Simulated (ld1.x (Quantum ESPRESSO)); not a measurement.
# Pseudopotential generation for Nd: TM, PBEsol

Task: generate the file, and judge it by its errors in other configurations, its logarithmic derivatives, its ghosts and its cutoff.

The numbers are computed with ld1.x (Quantum ESPRESSO) 7.5 (PBEsol, scalar-relativistic, spin-unpolarised reference atom).

**1. The design**

The settings as typed:

```
element                 : neodymium (Nd, Z = 60)
type                    : norm-conserving Troullier–Martins (Kleinman–Bylander form)
frozen core             : [Xe]
valence charge          : 6
reference configuration : 4f4 5d0 6s2 6p0
partial waves           : 6p (bound, empty): rc 4.20 bohr; 5d (bound, empty): rc 3.55 bohr; 4f (bound): rc 0.95 bohr; 6s (bound): rc 4.10 bohr
local potential         : the s channel
core correction         : not asked for
```

The nodes and maxima of the atom's own shells, from an earlier all-electron run, set the scale for the radii.

All-electron outer shells of the reference configuration (PBEsol, scalar-relativistic, ld1.x):

```
shell  level (eV)  outermost node (bohr)  outermost maximum (bohr)
   5s      -40.49                   0.72                      1.32
   5p      -22.10                   0.77                      1.50
   6s       -3.52                   1.77                      3.78
   5d       -1.93                   0.88                      2.24
   4f       -1.79                      –                      0.67
   6p       -1.22                   2.14                      5.04
```

**2. Generating the potential**

Contents of Nd.in:

```
 &input
   title='Nd', zed=60., rel=1, dft='PBESOL', iswitch=3,
   config='[Xe] 4f4 5d0 6s2 6p0',
   nld=4, rlderiv=4.55, eminld=-2.0, emaxld=5.0, deld=0.02
 /
 &inputp
   pseudotype=2, tm=.true., lloc=0,
   nlcc=.false.,
   file_pseudopw='Nd.UPF', file_wfcaegen='ae.wfc', file_wfcncgen='nc.wfc', file_beta='beta', file_chi='chi'
 /
4
6P  2  1   0.00   0.00  4.20  4.20  0.0
5D  3  2   0.00   0.00  3.55  3.55  0.0
4F  4  3   4.00   0.00  0.95  0.95  0.0
6S  1  0   2.00   0.00  4.10  4.10  0.0
 &test
   configts(1)='4f4 5d0 6s2 6p0'
 /
```

Launch:

```sh
$ ld1.x < Nd.in > Nd.out
```

The output, Nd.out (without the banner and most projector matrices):

```text
     Program LD1 v.7.5
     --------------------------- All-electron run ----------------------------

     Nd
     scalar relativistic calculation

     atomic number is 60.00
     dft =PBESOL   lsd =0 sic =0 latt =0  beta=0.20 tr2=1.0E-14
     Exchange-correlation= PBESOL
                           (   1   4  10   8   0   0   0)
     mesh =1257 r(mesh) = 100.04854 a.u. xmin = -7.00 dx = 0.01250
     1 Ry =  13.60569312 eV, c = 137.03599908

     n l     nl                  e(Ry)          e(Ha)          e(eV)
     1 0     1S 1( 2.00)     -3188.7072     -1594.3536    -43384.5722
     2 0     2S 1( 2.00)      -515.7742      -257.8871     -7017.4660
     2 1     2P 1( 6.00)      -461.1226      -230.5613     -6273.8919
     3 0     3S 1( 2.00)      -111.8826       -55.9413     -1522.2398
     3 1     3P 1( 6.00)       -94.6497       -47.3249     -1287.7753
     4 0     4S 1( 2.00)       -22.2330       -11.1165      -302.4951
     4 1     4P 1( 6.00)       -16.5884        -8.2942      -225.6970
     3 2     3D 1(10.00)       -70.7331       -35.3665      -962.3723
     5 0     5S 1( 2.00)        -2.9759        -1.4879       -40.4886
     5 1     5P 1( 6.00)        -1.6241        -0.8120       -22.0968
     4 2     4D 1(10.00)        -8.5677        -4.2839      -116.5699
     4 3     4F 1( 4.00)        -0.1313        -0.0656        -1.7861
     5 2     5D 1( 0.00)        -0.1420        -0.0710        -1.9323
     6 0     6S 1( 2.00)        -0.2587        -0.1294        -3.5199
     6 1     6P 1( 0.00)        -0.0894        -0.0447        -1.2164

     final scf error:  3.2E-15 reached in  36 iterations

     Etot =  -19240.940559 Ry,   -9620.470279 Ha, -261786.332642 eV

     Ekin =   20478.088170 Ry,   10239.044085 Ha,  278618.583385 eV
     Encl =  -46739.732099 Ry,  -23369.866050 Ha, -635926.451591 eV
     Eh   =    7457.887159 Ry,    3728.943579 Ha,  101469.724029 eV
     Exc  =    -437.183789 Ry,    -218.591894 Ha,   -5948.188465 eV

     normalization and overlap integrals

     s(1S/1S) =  1.000000  <r> =   0.0236  <r2> =    0.0008  r(max) =   0.0151
     s(2S/2S) =  1.000000  <r> =   0.1010  <r2> =    0.0120  r(max) =   0.0857
     s(2P/2P) =  1.000000  <r> =   0.0888  <r2> =    0.0096  r(max) =   0.0693
     s(3S/3S) =  1.000000  <r> =   0.2664  <r2> =    0.0811  r(max) =   0.2449
     s(3P/3P) =  1.000000  <r> =   0.2646  <r2> =    0.0811  r(max) =   0.2389
     s(4S/4S) =  1.000000  <r> =   0.6074  <r2> =    0.4164  r(max) =   0.5659
     s(4P/4P) =  1.000000  <r> =   0.6433  <r2> =    0.4707  r(max) =   0.5875
     s(3D/3D) =  1.000000  <r> =   0.2418  <r2> =    0.0688  r(max) =   0.1956
     s(5S/5S) =  1.000000  <r> =   1.4723  <r2> =    2.4392  r(max) =   1.3240
     s(5P/5P) =  1.000000  <r> =   1.7290  <r2> =    3.4006  r(max) =   1.5003
     s(4D/4D) =  1.000000  <r> =   0.7073  <r2> =    0.5807  r(max) =   0.6176
     s(4F/4F) =  1.000001  <r> =   1.1288  <r2> =    1.8389  r(max) =   0.6657
     s(5D/5D) =  1.000000  <r> =   3.3084  <r2> =   13.6163  r(max) =   2.2382
     s(6S/6S) =  1.000000  <r> =   4.4142  <r2> =   22.0900  r(max) =   3.7835
     s(6P/6P) =  1.000000  <r> =   6.0693  <r2> =   42.3072  r(max) =   5.0438

     ------------------------ End of All-electron run ------------------------

     --------------------- Generating NC pseudopotential ---------------------

      Generating local pot.: lloc=0, matching radius rcloc =   4.1000

      Wfc   6P  rcut= 4.181  Using Troullier-Martins method

      Wfc   5D  rcut= 3.510  Using Troullier-Martins method

      Wfc   4F  rcut= 0.957  Using Troullier-Martins method

     ------------------- End of pseudopotential generation -------------------

     [... the all-electron block is printed once more ...]


     Computing logarithmic derivative in   4.53545

       Warning: n=4, l=3 expected 0 nodes, found 1
       Setting wfc to zero for this iteration
       (This warning will only be printed once per wavefunction)

     Message from routine run_pseudo:
     Warning: convergence not achieved
     Computing logarithmic derivative in   4.53545
     Computing the partial wave expansion
       no projector for channel:   0
     R is outside the sphere for l=    1 j= 0.00
     R is outside the sphere for l=    2 j= 0.00
     R is outside the sphere for l=    3 j= 0.00

     ---------------------- Testing the pseudopotential ----------------------

     Nd
     scalar relativistic calculation

     atomic number is 60.00   valence charge is  6.00
     dft =PBESOL   lsd =0 sic =0 latt =0  beta=0.20 tr2=1.0E-14
     mesh =1257 r(mesh) = 100.04854 xmin = -7.00 dx = 0.01250

     n l     nl             e AE (Ry)        e PS (Ry)    De AE-PS (Ry)
     4 3     4F   1( 4.00)       -0.13127       -0.13108       -0.00020
     3 2     5D   1( 0.00)       -0.14202       -0.14202       -0.00000
     1 0     6S   1( 2.00)       -0.25871       -0.25871        0.00000
     2 1     6P   1( 0.00)       -0.08940       -0.08940       -0.00000

     eps = 2.0E-11  iter =201

     Etot =  -19240.940559 Ry,   -9620.470279 Ha, -261786.332642 eV
     Etotps =   -18.066413 Ry,      -9.033206 Ha,    -245.806066 eV

     Ekin =      99.510828 Ry,      49.755414 Ha,    1353.913788 eV
     Encl =     -28.375266 Ry,     -14.187633 Ha,    -386.065156 eV
     Ehrt =      18.463280 Ry,       9.231640 Ha,     251.205726 eV
     Ecxc =      -4.821418 Ry,      -2.410709 Ha,     -65.598728 eV
     Epseu=    -102.843838 Ry,     -51.421919 Ha,   -1399.261695 eV

     ---------------------- End of pseudopotential test ----------------------
```

Run time: 4.2 s. Hardware: 1 thread of Neoverse-V1, shared host. This counts the later configuration tests of the new file too.

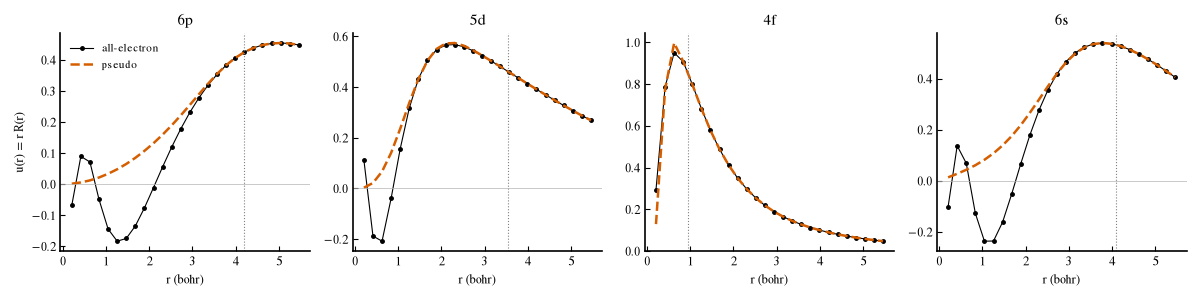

All-electron and pseudo partial waves (6p, 5d, 4f, 6s), with the matching radii dotted. The curves join 26 sampled radii, too few to resolve the innermost nodes.

**3. Transferability test**

Contents of Nd.test.in:

```
 &input
   title='Nd', zed=60., rel=1, dft='PBESOL', iswitch=2,
   config='[Xe] 4f4 5d0 6s2 6p0'
 /
 &test
   file_pseudo='Nd.UPF', nconf=8,
   configts(1)='4f4 5d0 6s2 6p0',
   configts(2)='4f4 5d0 6s1 6p0',
   configts(3)='4f4 5d0 6s0 6p0',
   configts(4)='4f3 5d0 6s0 6p0',
   configts(5)='4f4 5d1 6s0 6p0',
   configts(6)='4f3 5d1 6s1 6p0',
   configts(7)='4f4 5d0 6s1 6p1',
   configts(8)='4f3 5d0 6s2 6p0'
 /
```

Launch:

```sh
$ ld1.x < Nd.test.in > Nd.test.out
```

Nd.test.out, the pseudopotential blocks, each with the warnings that came before it:

```text
     Warning: convergence not achieved
     Warning: n=4, l=3 expected 0 nodes, found 1
     ---------------------- Testing the pseudopotential ----------------------

     Nd
     scalar relativistic calculation

     atomic number is 60.00   valence charge is  6.00
     dft =PBESOL   lsd =0 sic =0 latt =0  beta=0.20 tr2=1.0E-14
     mesh =1257 r(mesh) = 100.04854 xmin = -7.00 dx = 0.01250

     n l     nl             e AE (Ry)        e PS (Ry)    De AE-PS (Ry)
     4 3     4F   1( 4.00)       -0.13127       -0.13108       -0.00020
     3 2     5D   1( 0.00)       -0.14202       -0.14202       -0.00000
     1 0     6S   1( 2.00)       -0.25871       -0.25871        0.00000
     2 1     6P   1( 0.00)       -0.08940       -0.08940       -0.00000

     eps = 4.9E-10  iter =201

     Etot =  -19240.940559 Ry,   -9620.470279 Ha, -261786.332642 eV
     Etotps =   -18.066413 Ry,      -9.033206 Ha,    -245.806066 eV

     Ekin =      99.510828 Ry,      49.755414 Ha,    1353.913788 eV
     Encl =     -28.375266 Ry,     -14.187633 Ha,    -386.065157 eV
     Ehrt =      18.463280 Ry,       9.231640 Ha,     251.205726 eV
     Ecxc =      -4.821418 Ry,      -2.410709 Ha,     -65.598728 eV
     Epseu=    -102.843838 Ry,     -51.421919 Ha,   -1399.261696 eV

     ---------------------- End of pseudopotential test ----------------------

     Warning: convergence not achieved
     ---------------------- Testing the pseudopotential ----------------------

     Nd
     [...]
     n l     nl             e AE (Ry)        e PS (Ry)    De AE-PS (Ry)
     4 3     4F   1( 4.00)       -0.56565       -0.56237       -0.00327
     3 2     5D   1( 0.00)       -0.53851       -0.53380       -0.00471
     1 0     6S   1( 1.00)       -0.60250       -0.60246       -0.00004
     2 1     6P   1( 0.00)       -0.38282       -0.38486        0.00203

     eps = 2.9E-10  iter =201

     Etot =  -19240.513031 Ry,   -9620.256516 Ha, -261780.515835 eV
     Etotps =   -17.638436 Ry,      -8.819218 Ha,    -239.983144 eV
     dEtot_ae =       0.427527 Ry
     dEtot_ps =       0.427977 Ry,   Delta E=      -0.000449 Ry

     [...]
     ---------------------- End of pseudopotential test ----------------------

     ---------------------- Testing the pseudopotential ----------------------

     Nd
     [...]
     n l     nl             e AE (Ry)        e PS (Ry)    De AE-PS (Ry)
     4 3     4F   1( 4.00)       -1.07310       -1.06392       -0.00918  !
     3 2     5D   1( 0.00)       -0.99284       -0.95844       -0.03440  !
     1 0     6S   1( 0.00)       -0.97246       -0.92854       -0.04391  !
     2 1     6P   1( 0.00)       -0.69662       -0.66329       -0.03334  !

     eps = 6.6E-16  iter =  7

     Etot =  -19239.727324 Ry,   -9619.863662 Ha, -261769.825735 eV
     Etotps =   -16.866403 Ry,      -8.433202 Ha,    -229.479104 eV
     dEtot_ae =       1.213235 Ry
     dEtot_ps =       1.200010 Ry,   Delta E=       0.013226 Ry

     [...]
     ---------------------- End of pseudopotential test ----------------------

     ---------------------- Testing the pseudopotential ----------------------

     Nd
     [...]
     n l     nl             e AE (Ry)        e PS (Ry)    De AE-PS (Ry)
     4 3     4F   1( 3.00)       -2.26620       -2.55184        0.28564  !
     3 2     5D   1( 0.00)       -1.76973       -1.76925       -0.00049
     1 0     6S   1( 0.00)       -1.55530       -1.52669       -0.02860  !
     2 1     6P   1( 0.00)       -1.19944       -1.15126       -0.04818  !

     eps = 2.3E-16  iter =  9

     Etot =  -19238.074418 Ry,   -9619.037209 Ha, -261747.336810 eV
     Etotps =   -15.079555 Ry,      -7.539777 Ha,    -205.167792 eV
     dEtot_ae =       2.866141 Ry
     dEtot_ps =       2.986858 Ry,   Delta E=      -0.120717 Ry

     [...]
     ---------------------- End of pseudopotential test ----------------------

     ---------------------- Testing the pseudopotential ----------------------

     Nd
     [...]
     n l     nl             e AE (Ry)        e PS (Ry)    De AE-PS (Ry)
     4 3     4F   1( 4.00)       -0.43461       -0.40349       -0.03112  !
     3 2     5D   1( 1.00)       -0.44653       -0.45033        0.00379
     1 0     6S   1( 0.00)       -0.53465       -0.52732       -0.00733  !
     2 1     6P   1( 0.00)       -0.33052       -0.32583       -0.00470

     eps = 1.2E-15  iter =  9

     Etot =  -19240.436679 Ry,   -9620.218339 Ha, -261779.477004 eV
     Etotps =   -17.565552 Ry,      -8.782776 Ha,    -238.991510 eV
     dEtot_ae =       0.503880 Ry
     dEtot_ps =       0.500861 Ry,   Delta E=       0.003020 Ry

     [...]
     ---------------------- End of pseudopotential test ----------------------

     Warning: convergence not achieved
     ---------------------- Testing the pseudopotential ----------------------

     Nd
     [...]
     n l     nl             e AE (Ry)        e PS (Ry)    De AE-PS (Ry)
     4 3     4F   1( 3.00)       -0.95703       -1.16157        0.20454  !
     3 2     5D   1( 1.00)       -0.63188       -0.68060        0.04873  !
     1 0     6S   1( 1.00)       -0.64564       -0.65149        0.00585  !
     2 1     6P   1( 0.00)       -0.40696       -0.40042       -0.00655  !

     eps = 4.5E-11  iter =201

     Etot =  -19240.341314 Ry,   -9620.170657 Ha, -261778.179502 eV
     Etotps =   -17.390252 Ry,      -8.695126 Ha,    -236.606435 eV
     dEtot_ae =       0.599245 Ry
     dEtot_ps =       0.676160 Ry,   Delta E=      -0.076916 Ry

     [...]
     ---------------------- End of pseudopotential test ----------------------

     Warning: convergence not achieved
     ---------------------- Testing the pseudopotential ----------------------

     Nd
     [...]
     n l     nl             e AE (Ry)        e PS (Ry)    De AE-PS (Ry)
     4 3     4F   1( 4.00)       -0.21861       -0.22223        0.00362
     3 2     5D   1( 0.00)       -0.20897       -0.20639       -0.00258
     1 0     6S   1( 1.00)       -0.30684       -0.30582       -0.00102
     2 1     6P   1( 1.00)       -0.13074       -0.13045       -0.00030

     eps = 6.9E-11  iter =201

     Etot =  -19240.767931 Ry,   -9620.383965 Ha, -261783.983914 eV
     Etotps =   -17.893999 Ry,      -8.946999 Ha,    -243.460256 eV
     dEtot_ae =       0.172628 Ry
     dEtot_ps =       0.172414 Ry,   Delta E=       0.000215 Ry

     [...]
     ---------------------- End of pseudopotential test ----------------------

     Warning: convergence not achieved
     ---------------------- Testing the pseudopotential ----------------------

     Nd
     [...]
     n l     nl             e AE (Ry)        e PS (Ry)    De AE-PS (Ry)
     4 3     4F   1( 3.00)       -1.12626       -1.35957        0.23332  !
     3 2     5D   1( 0.00)       -0.74130       -0.77134        0.03004  !
     1 0     6S   1( 2.00)       -0.71500       -0.71844        0.00344
     2 1     6P   1( 0.00)       -0.45761       -0.44805       -0.00957  !

     eps = 6.3E-11  iter =201

     Etot =  -19240.335558 Ry,   -9620.167779 Ha, -261778.101187 eV
     Etotps =   -17.349116 Ry,      -8.674558 Ha,    -236.046742 eV
     dEtot_ae =       0.605001 Ry
     dEtot_ps =       0.717297 Ry,   Delta E=      -0.112296 Ry

     [...]
     ---------------------- End of pseudopotential test ----------------------
```

Energies count from the reference configuration 4f4 5d0 6s2 6p0; the error is all-electron less pseudo. A star marks tests that logged a warning.

| valence configuration | charge | ΔE all-electron (eV) | error AE − PS (meV) |
| --- | --- | --- | --- |
| 4f4 5d0 6s1 6p0 * | +1 | 5.817 | -6.1 |
| 4f4 5d0 6s0 6p0 | +2 | 16.507 | +180 |
| 4f3 5d0 6s0 6p0 | +3 | 38.996 | -1642 |
| 4f4 5d1 6s0 6p0 | +1 | 6.856 | +41 |
| 4f3 5d1 6s1 6p0 * | +1 | 8.153 | -1046 |
| 4f4 5d0 6s1 6p1 * | 0 | 2.349 | +2.9 |
| 4f3 5d0 6s2 6p0 * | +1 | 8.231 | -1528 |

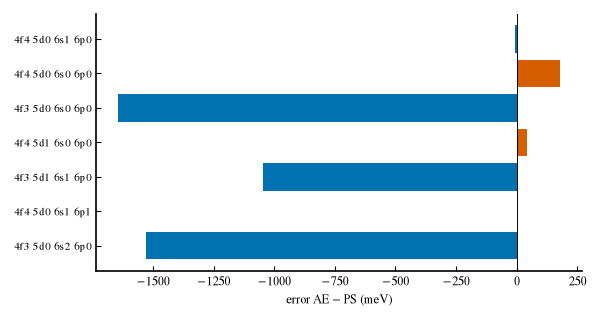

Error of the potential in each test configuration.

**4. Scattering by logarithmic derivatives**

Taken from the files of the generation run. The phase is arctan(r·u′/u) with u = r·R, unwrapped, with energies in Ry. A pole is an energy at which the radial function vanishes at the test radius. The pseudo phase is shifted by a multiple of π to meet the all-electron one at the reference energy. Levels narrower than the energy grid can be missing from the poles. The last column is the largest difference on the grid between −1 and +1 Ry.

```tsv
channel	radius (bohr)	reference (Ry)	poles AE	poles PS	window around the reference with phases within 0.05 rad (Ry)	largest difference near zero (rad)
s	4.54	-0.26	0.29, 3.17	0.27, 2.13, 4.49	below 0.8	0.084
p	4.54	-0.09	-1.61, 0.86, 3.93	0.76, 3.14	-1.6 to 1.0	0.037
d	4.54	-0.14	0.02, 2.00	0.03, 2.37	below 0.5	0.524
f	4.54	-0.13	-0.13, 1.46, 3.81	-0.13, 1.99	below 0.3	0.571
```

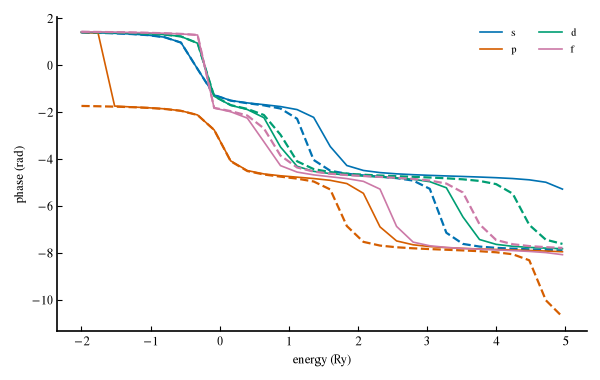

All-electron (solid) and pseudo (dashed) phases against energy.

**5. Plane-wave convergence, by spherical Bessel functions**

A separate test, outside the generator: the pseudo-atom's Hamiltonian at the reference potential is diagonalised in spherical Bessel functions j_l(qr) that vanish at 20 bohr, with q² up to the cutoff.

All-electron valence levels (Ry): 6p -0.0894, 5d -0.1420, 4f -0.1313, 6s -0.2587. The lowest levels of each channel (Ry) by cutoff; the last column sums, over occupied levels, occupation times the distance from the level at 400 Ry. A positive value at high cutoff is not a bound level.

```
cutoff (Ry)     p #1     d #1     f #1     s #1  Σ f·Δε (mRy)
          8  -0.0893  -0.1239   0.0914  -0.2586         890.2
         25  -0.0893  -0.1420   0.0914  -0.2587         890.0
         50  -0.0893  -0.1420   0.0914  -0.2587         890.0
        100  -0.0893  -0.1420   0.0914  -0.2587         889.9
        180  -0.0893  -0.1420   0.0909  -0.2587         887.9
        300  -0.0893  -0.1420  -0.1291  -0.2587           8.0
        400  -0.0893  -0.1420  -0.1311  -0.2587           0.0
```

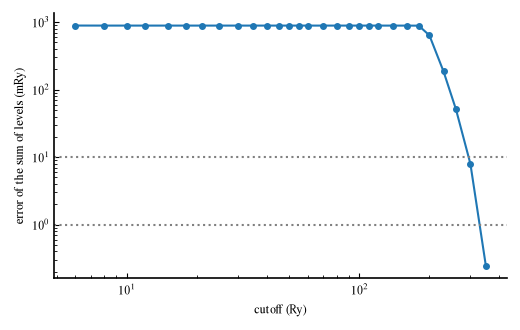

Occupation-weighted error of the valence levels against the cutoff; the dotted lines mark 10 and 1 mRy.

The sum stays within 10 mRy from 300 Ry and within 1 mRy only somewhere over 300 Ry. The sum leaves out empty levels, which can need more. Ghost test: no level below the all-electron spectrum of its channel (p, d, f, s tested).

**6. Outcome**

| quantity | value |
| --- | --- |
| cutoffs for 10 and 1 mRy, occupied levels | 300 Ry and over 300 Ry |
| bound ghosts | none found |
| largest test error (AE − PS) | -1642 meV, for 4f3 5d0 6s0 6p0 |
| largest phase difference near zero energy, channels read | 0.571 rad |

What this shows: By total energies transferability is poor: the largest error is 1642 meV on 39.0 eV, for 4f3 5d0 6s0 6p0. By its cutoff, 300 Ry for the looser tolerance, it is very hard. The tighter tolerance needs over 300 Ry, and converged work needs a cutoff nearer that. The slowest occupied level is 4f: taken alone it needs over 300 Ry to come within 1 mRy, against 6 Ry or less for 6s. The Bessel-basis test finds no level below the valence levels. Of the channels read, f scatters worst near zero energy, by up to 0.57 rad. These are tests on the free atom; a crystal test is still owed.
